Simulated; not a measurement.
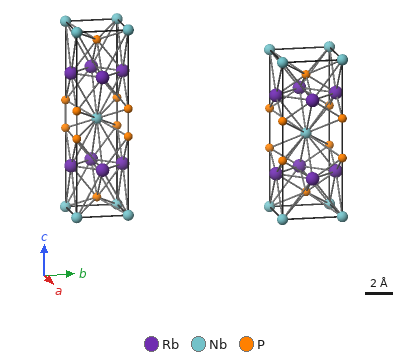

Two geometries of a crystal of Rb2NbP2 (built on the ThCr2Si2 type) (coarse preliminary run), drawn at one scale. One is the start of a relaxation, the other its converged end. Style: ball-and-stick. Shown: the conventional cell (2 times the calculation's cell), slightly off an axis. Lengths and directions refer to the drawn axes.

Level of theory: DFT PBE, scalar-relativistic, plane waves, PAW. Settings: plane-wave cutoff 420 eV; k-point mesh 6 × 6 × 6; occupations gaussian; smearing width 0.1 eV; no spin polarisation; cell and atoms relaxed; force threshold 0.04 eV/Å; at most 70 steps.

### Which one is relaxed?

The left one is the relaxed one. Case: ThCr2Si2 type (I4/mmm, No. 139). After 8 accepted moves (9 points after the start) the energy has fallen by 6.067 eV per cell of the calculation. The largest force component goes from 5.3 to 0.026 eV/Å. The pressure goes from 6.34 to 0.13 GPa. At 1 point the geometry stayed and the basis and grid were re-selected for the new cell (energy shift of 9.3 meV per cell of the calculation at most each time). The largest moves relative to the cell, 0.73 Å, are those of P atoms. Nb and Rb stay in place. Cell: a = b 4.624 → 3.978 Å (−14.0 %), c 12.133 → 14.328 Å (+18.1 %). Volume −12.6 %. Near-neighbour distances that change, for instance: P–P 3.058 → 2.151 Å, Nb–P 3.610 → 3.011 Å, Rb–Rb 3.270 → 2.813 Å, P–Rb 2.759 → 3.199 Å. New near contacts form, among them: P–P (3.06 → 2.15 Å). Bond angles that change, for instance: Rb–P–Rb 113.9° → 76.9°. The space group stays I4/mmm (No. 139).

Time and hardware: the PBE cell relaxation behind this (5 atoms in its input) needed 75 s of wall time on one thread of Arm Neoverse V1, with a peak memory of 0.42 GiB. Launch command: `dft run input.yaml --threads 1 --pin off --max-ram 2560MiB --backend cpu --events-out ev --progress --plain --runs-dir out`. The host was shared with other jobs. The program was a development build.
